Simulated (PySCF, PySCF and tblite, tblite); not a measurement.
# C₆H₄N₂O₂: a path driven as rotation about a bond, and NMR exchange

Aim: the barrier and rate of rotation about a bond in C₆H₄N₂O₂ (`C/C(C(=O)C#N)=C(/O)C#N`), and what it does to NMR lines.

Programs: PySCF 2.14.0 with density-fitted response routines of our own, and tblite 0.8.0. All values are computed, except where a source is named. Atoms count from 0 throughout.

## 1. The molecule as given

14 atoms, charge 0, multiplicity 1; geometry from: force field or distance geometry start.

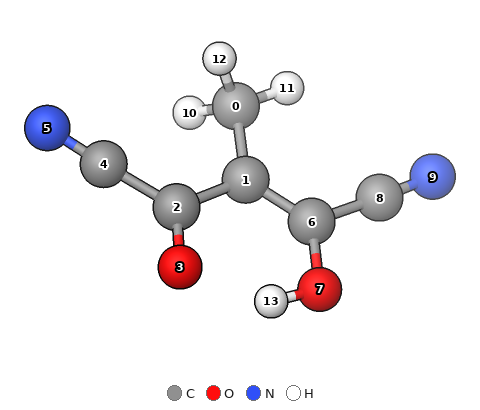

The starting geometry (carbon grey, oxygen red, nitrogen blue, hydrogen white), atoms numbered.

## 2. GFN2-xTB relaxation, start minimum

The job: settings as JSON, then the geometry in Å.

```
{"job": {"xc": "GFN2-xTB", "basis": "xTB", "kind": "relax"}, "charge": 0, "multiplicity": 1}
C     -0.128200    -1.418600     0.428000
C      0.041900     0.015000    -0.031800
C     -1.126300     0.916300     0.172400
O     -1.064400     2.108100    -0.183300
C     -2.375400     0.426600     0.764800
N     -3.348600    -0.005200     1.228100
C      1.178400     0.513600    -0.576700
O      1.330400     1.832600    -0.976600
C      2.336600    -0.318200    -0.774900
N      3.241700    -1.015200    -0.920600
H     -0.365700    -1.453000     1.498400
H      0.743500    -2.042600     0.272500
H     -0.964500    -1.885200    -0.110100
H      0.499900     2.325400    -0.812300
```

Run with:

```console
$ OMP_NUM_THREADS=1 python ens_run.py task.json out
```

This one command runs the whole study; its stages follow in the order run.

What it wrote:

```text
step      E/eV     max force
  0    -781.85045    2.312
  1    -781.86064    5.890
  2    -781.95299    2.477
  3    -782.00329    1.260
  4    -782.03639    0.623
  5    -782.04997    1.118
  6    -782.06620    0.805
  7    -782.07407    0.209
  8    -782.07601    0.179
  9    -782.07772    0.238
 10    -782.07969    0.187
 11    -782.08077    0.086
 12    -782.08173    0.109
 13    -782.08266    0.161
 14    -782.08342    0.131
 15    -782.08386    0.061
 16    -782.08416    0.052
 17    -782.08444    0.071
 18    -782.08469    0.064
 19    -782.08492    0.050
 20    -782.08515    0.048
 21    -782.08539    0.058
 22    -782.08560    0.056
 23    -782.08576    0.038
 24    -782.08591    0.040
 25    -782.08610    0.063
 26    -782.08631    0.066
 27    -782.08645    0.040
 28    -782.08653    0.021
 29    -782.08658    0.024
 30    -782.08664    0.028
 31    -782.08668    0.020
 32    -782.08671    0.013
 33    -782.08673    0.017
 34    -782.08674    0.018
 35    -782.08675    0.009
 36    -782.08676    0.006
 37    -782.08676    0.004
 38    -782.08676    0.005
 39    -782.08676    0.004
 40    -782.08676    0.002
```

The energy fell by 0.236 eV, and the atoms moved 0.06 Å (root mean square).

## 3. Relaxed scan, rotation

The job: settings as JSON, then the geometry in Å.

```
{"job": {"xc": "GFN2-xTB", "basis": "xTB", "coordinate": [["t", [1, 6, 7, 13], 0.5], ["t", [8, 6, 7, 13], 0.5]], "kind": "drive"}, "charge": 0, "multiplicity": 1}
C     -0.147024    -1.389323     0.426169
C      0.002117     0.034608    -0.011883
C     -1.108794     0.951879     0.149984
O     -1.089349     2.137788    -0.176406
C     -2.300103     0.373042     0.744219
N     -3.249662    -0.061864     1.210872
C      1.157604     0.525010    -0.568757
O      1.340688     1.770755    -0.971370
C      2.281448    -0.339686    -0.749144
N      3.181848    -1.031206    -0.893965
H     -0.374373    -1.439446     1.491129
H      0.765336    -1.949148     0.238044
H     -0.967677    -1.869004    -0.107423
H      0.507263     2.286124    -0.803634
```

What it wrote:

```text
point  coordinate     E/eV
  0    -75.700     -782.04922
  1    -61.100     -781.94618
  2    -46.300     -781.80430
  3    -31.200     -781.65997
  4    -15.700     -781.54724
  5     -0.200     -781.49344
  6     15.200     -781.49616
  7     30.500     -781.54108
  8     45.600     -781.60372
  9     60.500     -781.66347
 10     75.300     -781.70584
 11     90.000     -781.72178
```

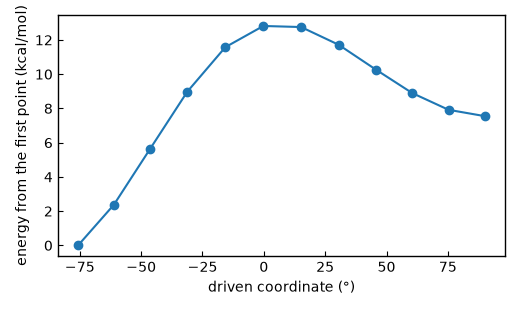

Energy along the scan.

## 4. Nudged elastic band, leg 1

The job, as its differences from that of step 3:

```diff
@@ -1,2 +1,2 @@
-{"job": {"xc": "GFN2-xTB", "basis": "xTB", "coordinate": [["t", [1, 6, 7, 13], 0.5], ["t", [8, 6, 7, 13], 0.5]], "kind": "drive"}, "charge": 0, "multiplicity": 1}
+{"job": {"xc": "GFN2-xTB", "basis": "xTB", "kind": "neb"}, "charge": 0, "multiplicity": 1}
 C     -0.147024    -1.389323     0.426169
```

What it wrote:

```text
image   E - E0 / eV
  0       0.0000
  1       0.0804
  2       0.3382
  3       0.5990
  4       0.5330
  5       0.4089
  6       0.3640
```

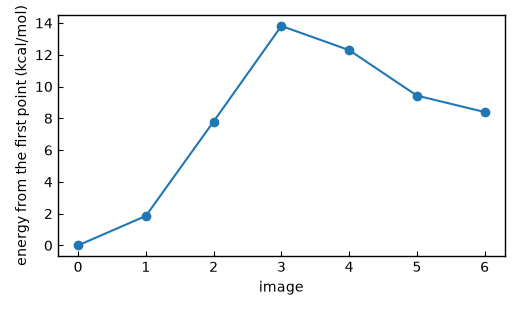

Energy along the band.

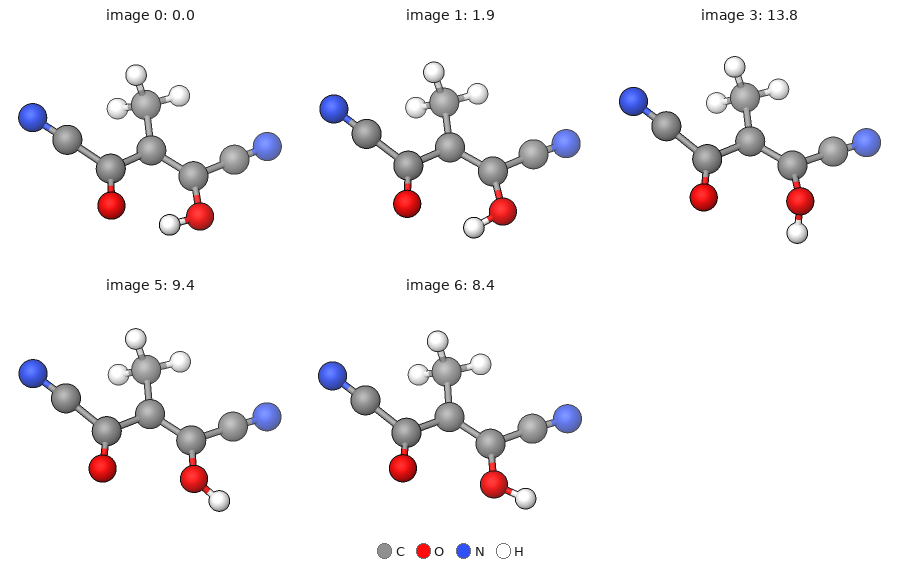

Images along the band, with energies in kcal/mol.

## 5. Saddle search, leg 1

The job: settings as JSON, then the geometry in Å.

```
{"job": {"xc": "GFN2-xTB", "basis": "xTB", "kind": "saddle"}, "charge": 0, "multiplicity": 1}
C     -0.160205    -1.365273     0.477169
C     -0.068833     0.038188    -0.029229
C     -1.223478     0.934002     0.195216
O     -1.232300     2.131834     0.028021
C     -2.399478     0.243416     0.714509
N     -3.336466    -0.264446     1.130523
C      1.034401     0.515126    -0.658486
O      1.089431     1.719318    -1.282874
C      2.203885    -0.296018    -0.775883
N      3.177300    -0.894734    -0.863943
H     -0.372339    -1.377481     1.546206
H      0.764757    -1.906564     0.294401
H     -0.975886    -1.888293    -0.023140
H      1.499212     2.410925    -0.752490
```

What it wrote:

```text
step      E/eV     max force
  0    -781.48781   0.0193
  1    -781.49017   0.1985
  2    -781.48892   0.0460
  3    -781.48830   0.0101
  4    -781.48897   0.0179
  5    -781.48952   0.0274
  6    -781.49001   0.0164
  7    -781.49059   0.0385
  8    -781.49027   0.0095
  9    -781.49059   0.0144
 10    -781.49086   0.0160
 11    -781.49111   0.0107
 12    -781.49138   0.0237
 13    -781.49159   0.0286
 14    -781.49172   0.0299
 15    -781.49179   0.0300
 16    -781.49180   0.0024
lowest wavenumbers (cm-1): -523.0 34.7 80.3 107.2 133.3 160.7
```

Point group C1; 1 imaginary mode, 523i cm⁻¹, carried by H13. Steps downhill from it reached both ends.

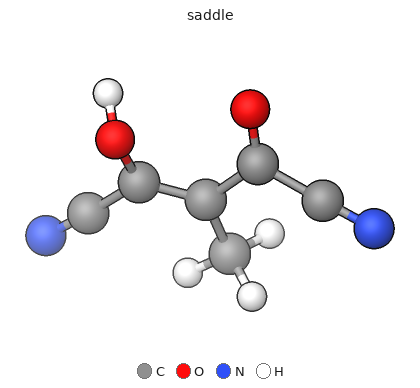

The saddle point.

## 6. Shieldings, start: PBE0/pcSseg-1

The job: settings as JSON, then the geometry in Å.

```
{"job": {"kind": "nmr", "xc": "PBE0", "basis": "pcSseg-1", "pop": false}, "charge": 0, "multiplicity": 1}
C     -0.147024    -1.389323     0.426169
C      0.002117     0.034608    -0.011883
C     -1.108794     0.951879     0.149984
O     -1.089349     2.137788    -0.176406
C     -2.300103     0.373042     0.744219
N     -3.249662    -0.061864     1.210872
C      1.157604     0.525010    -0.568757
O      1.340688     1.770755    -0.971370
C      2.281448    -0.339686    -0.749144
N      3.181848    -1.031206    -0.893965
H     -0.374373    -1.439446     1.491129
H      0.765336    -1.949148     0.238044
H     -0.967677    -1.869004    -0.107423
H      0.507263     2.286124    -0.803634
```

What it wrote:

```text
coarse grid: 13296 points
cycle   1  E = -490.0298284175  dE =  1.907e+00  |g| = 1.044e+00  |ddm| = 3.890e+00
cycle   2  E = -489.1652777285  dE =  8.646e-01  |g| = 2.328e+00  |ddm| = 3.021e+00
cycle   3  E = -490.2388904007  dE = -1.074e+00  |g| = 2.311e-01  |ddm| = 2.331e+00
cycle   4  E = -490.2477821040  dE = -8.892e-03  |g| = 1.192e-01  |ddm| = 2.565e-01
cycle   5  E = -490.2505202189  dE = -2.738e-03  |g| = 3.327e-02  |ddm| = 1.047e-01
cycle   6  E = -490.2507204844  dE = -2.003e-04  |g| = 1.457e-02  |ddm| = 3.705e-02
cycle   7  E = -490.2507623788  dE = -4.189e-05  |g| = 4.053e-03  |ddm| = 1.194e-02
cycle   8  E = -490.2507654687  dE = -3.090e-06  |g| = 1.274e-03  |ddm| = 3.416e-03
final grid: 133136 points
cycle   9  E = -490.3263065074  dE = -1.600e-05  |g| = 1.446e-02  |ddm| = 4.834e-02
cycle  10  E = -490.3261798811  dE =  1.266e-04  |g| = 2.913e-02  |ddm| = 3.632e-02
cycle  11  E = -490.3263456145  dE = -1.657e-04  |g| = 2.751e-03  |ddm| = 2.585e-02
cycle  12  E = -490.3263470136  dE = -1.399e-06  |g| = 7.387e-04  |ddm| = 2.326e-03
cycle  13  E = -490.3263471081  dE = -9.450e-08  |g| = 2.574e-04  |ddm| = 7.361e-04
cycle  14  E = -490.3263471212  dE = -1.308e-08  |g| = 1.223e-04  |ddm| = 2.834e-04
cycle  15  E = -490.3263471242  dE = -2.965e-09  |g| = 3.900e-05  |ddm| = 1.040e-04
cycle  16  E = -490.3263471245  dE = -2.796e-10  |g| = 1.242e-05  |ddm| = 3.941e-05
converged SCF energy = -490.3263471245

GIAO shielding tensors (ppm)
atom      isotropic    diamagn.    paramagn.     s11        s22        s33       span
  0 C      169.709     245.712     -76.003    160.676    164.699    183.751     23.076
  1 C       61.075     269.098    -208.023    -43.968     69.504    157.689    201.657
  2 C        7.382     245.762    -238.380    -97.683     31.019     88.809    186.492
  3 O     -222.683     399.489    -622.172   -664.120   -365.612    361.683   1025.803
  4 C       69.369     262.232    -192.863    -45.355    -36.940    290.404    335.758
  5 N      -61.407     338.412    -399.819   -226.138   -188.620    230.537    456.675
  6 C       30.423     247.540    -217.117    -68.614     61.713     98.169    166.783
  7 O      160.739     387.593    -226.853      7.081    165.265    309.872    302.791
  8 C       69.395     261.190    -191.795    -43.418    -40.684    292.288    335.706
  9 N      -75.245     338.986    -414.231   -229.831   -213.448    217.544    447.375
 10 H       29.238      29.795      -0.557     25.524     26.977     35.214      9.690
 11 H       29.124      30.676      -1.552     24.350     28.972     34.049      9.699
 12 H       29.237      29.798      -0.561     25.515     26.992     35.205      9.690
 13 H       18.514      30.734     -12.220      7.051     18.007     30.483     23.432
```

It took 26 s on 1 thread of Arm Neoverse V1, shared host; peak memory 0.84 GiB.

This run: HOMO -8.28 eV, LUMO -3.83 eV; dipole 0.28 D.

## 7. Shieldings, saddle of leg 1: PBE0/pcSseg-1

The job: settings as JSON, then the geometry in Å.

```
{"job": {"kind": "nmr", "xc": "PBE0", "basis": "pcSseg-1", "pop": false}, "charge": 0, "multiplicity": 1}
C     -0.134082    -1.351324     0.544000
C     -0.053063     0.044252     0.015393
C     -1.201017     0.946123     0.259080
O     -1.168666     2.153559     0.211376
C     -2.424278     0.236261     0.615248
N     -3.397322    -0.298827     0.890519
C      1.023271     0.511994    -0.662321
O      1.052000     1.717006    -1.290850
C      2.174674    -0.311557    -0.846707
N      3.129721    -0.927685    -0.994646
H     -0.361722    -1.343593     1.609832
H      0.800923    -1.882912     0.385381
H     -0.935109    -1.895537     0.042528
H      1.494671     2.402238    -0.778833
```

What it wrote:

```text
coarse grid: 13296 points
cycle   1  E = -489.9809475626  dE =  1.884e+00  |g| = 1.090e+00  |ddm| = 3.855e+00
cycle   2  E = -489.0289518016  dE =  9.520e-01  |g| = 2.442e+00  |ddm| = 3.647e+00
cycle   3  E = -490.2119950073  dE = -1.183e+00  |g| = 2.382e-01  |ddm| = 2.828e+00
cycle   4  E = -490.2203583901  dE = -8.363e-03  |g| = 1.334e-01  |ddm| = 2.788e-01
cycle   5  E = -490.2238267002  dE = -3.468e-03  |g| = 3.442e-02  |ddm| = 1.251e-01
cycle   6  E = -490.2240635378  dE = -2.368e-04  |g| = 1.393e-02  |ddm| = 4.191e-02
cycle   7  E = -490.2240989514  dE = -3.541e-05  |g| = 5.628e-03  |ddm| = 1.362e-02
cycle   8  E = -490.2241049120  dE = -5.961e-06  |g| = 1.546e-03  |ddm| = 4.917e-03
final grid: 133136 points
cycle   9  E = -490.3021917978  dE = -1.535e-05  |g| = 1.322e-02  |ddm| = 3.946e-02
cycle  10  E = -490.3020866472  dE =  1.052e-04  |g| = 2.690e-02  |ddm| = 3.568e-02
cycle  11  E = -490.3022243415  dE = -1.377e-04  |g| = 2.626e-03  |ddm| = 2.572e-02
cycle  12  E = -490.3022256738  dE = -1.332e-06  |g| = 4.489e-04  |ddm| = 2.261e-03
cycle  13  E = -490.3022257079  dE = -3.412e-08  |g| = 1.933e-04  |ddm| = 5.060e-04
cycle  14  E = -490.3022257141  dE = -6.147e-09  |g| = 1.129e-04  |ddm| = 2.178e-04
cycle  15  E = -490.3022257166  dE = -2.539e-09  |g| = 2.261e-05  |ddm| = 9.317e-05
cycle  16  E = -490.3022257167  dE = -1.058e-10  |g| = 8.575e-06  |ddm| = 2.531e-05
converged SCF energy = -490.3022257167

GIAO shielding tensors (ppm)
atom      isotropic    diamagn.    paramagn.     s11        s22        s33       span
  0 C      167.534     245.707     -78.173    157.677    163.873    181.052     23.375
  1 C       41.443     267.606    -226.162    -67.341     49.120    142.551    209.892
  2 C       13.112     243.017    -229.905    -94.727     47.840     86.224    180.951
  3 O     -388.373     396.579    -784.951  -1057.091   -484.658    376.631   1433.721
  4 C       69.527     263.114    -193.587    -46.010    -34.385    288.977    334.987
  5 N      -50.880     337.796    -388.676   -213.158   -184.634    245.152    458.310
  6 C       42.762     245.305    -202.543    -46.727     77.970     97.042    143.769
  7 O      229.559     385.044    -155.484    155.169    208.002    325.506    170.336
  8 C       67.595     261.957    -194.362    -46.719    -43.335    292.839    339.557
  9 N      -69.524     339.389    -408.913   -217.318   -202.194    210.939    428.258
 10 H       29.379      29.379       0.000     25.840     27.017     35.281      9.442
 11 H       28.916      30.383      -1.466     24.347     28.814     33.588      9.241
 12 H       28.949      29.516      -0.566     25.299     26.748     34.801      9.502
 13 H       28.925      29.723      -0.798     22.169     24.380     40.225     18.056
```

Wall time 33 s (1 thread of Arm Neoverse V1, shared host); peak memory 0.9 GiB.

Key values: HOMO -8.59 eV, LUMO -3.71 eV; dipole 1.64 D.

Orbitals, density, ELF and potential are computed afterwards from the orbital file.

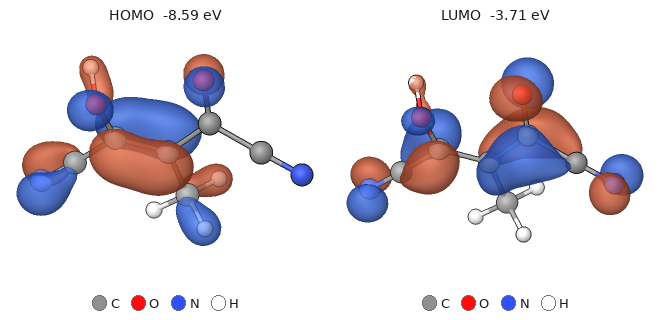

PBE0/pcSseg-1 orbitals near the gap, drawn at the value that encloses 70 % of each; the two colours are the two signs.

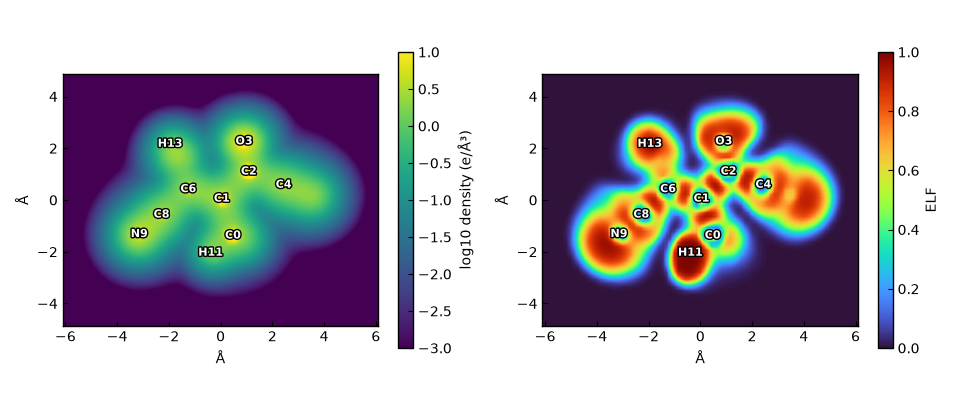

Density (left) and ELF (right) in a plane through or near 10 of the atoms.

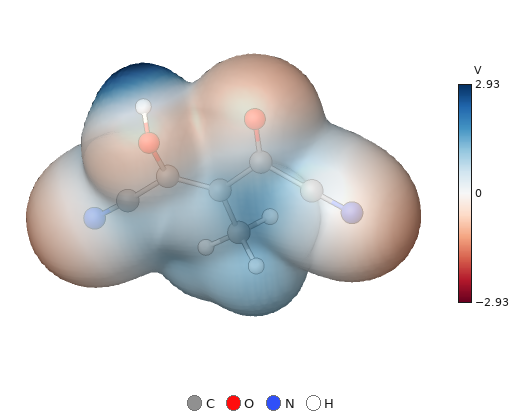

The potential that a unit positive charge feels on the 0.002 e/bohr³ surface, from -1.24 V near N9 to 2.93 V near H13.

## 8. Shieldings, end: PBE0/pcSseg-1

The job: settings as JSON, then the geometry in Å.

```
{"job": {"kind": "nmr", "xc": "PBE0", "basis": "pcSseg-1", "pop": false}, "charge": 0, "multiplicity": 1}
C     -0.185585    -1.363016     0.432049
C     -0.110650     0.073738     0.017310
C     -1.300393     0.917789     0.198452
O     -1.398247     2.091072    -0.082655
C     -2.431947     0.198565     0.777773
N     -3.342487    -0.327239     1.229224
C      1.021152     0.608885    -0.518589
O      1.113434     1.893257    -0.896610
C      2.176518    -0.204064    -0.701327
N      3.140428    -0.799078    -0.877629
H     -0.428977    -1.439897     1.491925
H      0.757540    -1.873642     0.253322
H     -0.971508    -1.877621    -0.121223
H      1.984432     2.104705    -1.256902
```

What it wrote:

```text
coarse grid: 13296 points
cycle   1  E = -489.9840733302  dE =  1.910e+00  |g| = 1.090e+00  |ddm| = 3.884e+00
cycle   2  E = -489.0095929692  dE =  9.745e-01  |g| = 2.454e+00  |ddm| = 4.029e+00
cycle   3  E = -490.2185703985  dE = -1.209e+00  |g| = 2.332e-01  |ddm| = 3.123e+00
cycle   4  E = -490.2264891701  dE = -7.919e-03  |g| = 1.398e-01  |ddm| = 3.071e-01
cycle   5  E = -490.2305381761  dE = -4.049e-03  |g| = 3.196e-02  |ddm| = 1.302e-01
cycle   6  E = -490.2307404900  dE = -2.023e-04  |g| = 1.315e-02  |ddm| = 3.695e-02
cycle   7  E = -490.2307720935  dE = -3.160e-05  |g| = 5.575e-03  |ddm| = 1.281e-02
cycle   8  E = -490.2307776910  dE = -5.598e-06  |g| = 1.660e-03  |ddm| = 4.894e-03
final grid: 133136 points
cycle   9  E = -490.3080701015  dE = -1.783e-05  |g| = 1.256e-02  |ddm| = 4.024e-02
cycle  10  E = -490.3079719478  dE =  9.815e-05  |g| = 2.574e-02  |ddm| = 3.520e-02
cycle  11  E = -490.3080996074  dE = -1.277e-04  |g| = 2.623e-03  |ddm| = 2.604e-02
cycle  12  E = -490.3081009457  dE = -1.338e-06  |g| = 5.130e-04  |ddm| = 2.214e-03
cycle  13  E = -490.3081009880  dE = -4.235e-08  |g| = 2.421e-04  |ddm| = 5.862e-04
cycle  14  E = -490.3081009986  dE = -1.056e-08  |g| = 1.140e-04  |ddm| = 2.401e-04
cycle  15  E = -490.3081010011  dE = -2.556e-09  |g| = 2.097e-05  |ddm| = 9.464e-05
cycle  16  E = -490.3081010012  dE = -9.345e-11  |g| = 6.632e-06  |ddm| = 2.467e-05
converged SCF energy = -490.3081010012

GIAO shielding tensors (ppm)
atom      isotropic    diamagn.    paramagn.     s11        s22        s33       span
  0 C      167.105     245.101     -77.996    157.490    162.286    181.539     24.049
  1 C       58.463     265.983    -207.521    -39.214     65.886    148.716    187.930
  2 C       15.871     241.508    -225.637    -91.928     53.798     85.743    177.672
  3 O     -385.496     395.961    -781.457  -1064.543   -468.741    376.797   1441.340
  4 C       69.362     262.836    -193.474    -47.234    -33.946    289.266    336.500
  5 N      -46.133     337.990    -384.123   -204.822   -179.837    246.260    451.082
  6 C       44.306     246.727    -202.421    -41.424     71.325    103.018    144.442
  7 O      176.971     384.586    -207.614     74.160    204.044    252.709    178.549
  8 C       67.692     262.321    -194.629    -49.753    -41.089    293.919    343.671
  9 N      -71.017     339.337    -410.355   -212.431   -211.799    211.178    423.609
 10 H       29.052      29.408      -0.357     25.480     26.743     34.933      9.453
 11 H       29.174      30.457      -1.283     24.482     29.295     33.744      9.263
 12 H       29.052      29.396      -0.344     25.505     26.709     34.941      9.436
 13 H       26.460      28.686      -2.226     20.271     24.448     34.663     14.392
```

Wall time 26 s (1 thread of Arm Neoverse V1, shared host); peak memory 0.84 GiB.

In short: HOMO -8.14 eV, LUMO -3.46 eV; dipole 2.94 D.

[end of part 1 of 2]
